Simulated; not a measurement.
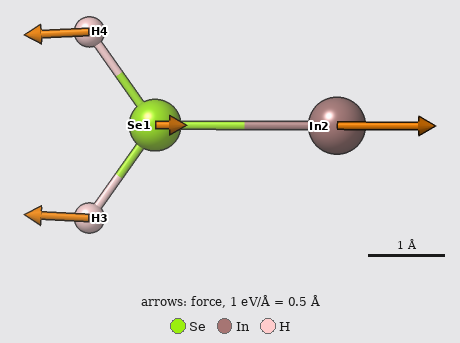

Starting geometry of InH₂Se (charge −1) with the computed forces as orange arrows. A ball-and-stick model, seen face on.

Computed with RKS PBE-D4/def2-SVPD.

The input:
```yaml
crystal:
  periodic: [false, false, false]
  atoms:
    - {symbol: Se, position_ang: [0.074428, -0.027123, 0.046313]}
    - {symbol: In, position_ang: [-1.881901, 0.685632, -1.170659]}
    - {symbol: H, position_ang: [0.621667, -1.434285, 0.069222]}
    - {symbol: H, position_ang: [0.940855, 0.865008, 0.902764]}
basis:
  gaussian: {orbitals: def2-SVPD}
total_charge: -1
hamiltonian: {xc: pbe, dispersion: d4}
relax: {f_tol: 0.03, max_steps: 250}
```

Run as
```bash
dft run in.yaml --threads 2 --pin off --events-out ev --progress --plain --max-ram 4352MiB
```

Question: Is this structure relaxed? If not, where do the atoms go?

Answer: It isn't relaxed: the largest force vector, on In2, is 2.65 eV/Å. The atoms end up moving mostly along the starting forces (cosine between the two patterns 0.90). After 6 geometry steps the energy has fallen by 21.3 kcal/mol. Largest force component: 2.2 eV/Å at the start, 0.00062 eV/Å at the end. The atom that moves furthest after the best rigid fit is In2 (0.40 Å). By element the largest moves are In 0.40 Å, H 0.30 Å, Se 0.06 Å. Some distances before and after: Se1–In2 2.412 → 2.748 Å, Se1–H3 1.510 → 1.569 Å. Bond angles that change, for instance: H3–Se1–H4 109.5° → 83.9°, In2–Se1–H3 125.2° → 138.1°. The run took 17 s on 2 threads of Arm Neoverse V2 (shared host).
